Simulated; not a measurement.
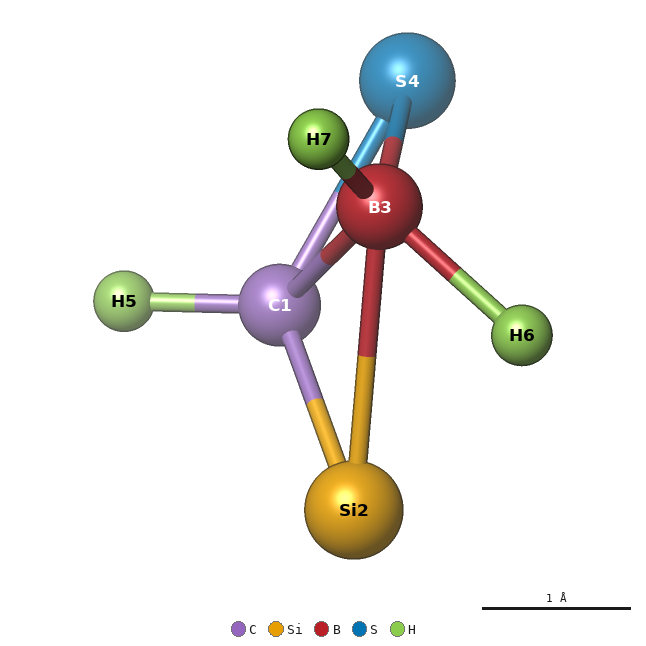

Orthographic view. Distant atoms are faded towards the background colour. The geometry was computed by an optimisation with PBE0-D4/def2-TZVP. No frequency run is at hand to confirm it as a minimum.

Write a Z-matrix (Å, degrees) in the order of the atom numbers, with these reference atoms: 2 to 1; 3 to 1, 2; 4 to 1, 3, 2; 5 to 1, 3, 4; 6 to 3, 1, 5; 7 to 3, 6, 2.

```
C  
Si   1   1.793
B    1   1.688   2    74.2
S    1   1.766   3    63.9   2  -146.3
H    1   1.090   3   125.8   4  -103.3
H    3   1.318   1    98.9   5   147.1
H    3   1.189   6   112.5   2   112.1
```

Run time: the PBE0-D4/def2-TZVP run behind this (7 atoms in its input) took 14 s on 2 threads of Intel Xeon Platinum 8488C. The host was shared, so the time is rough. The program was a development build.
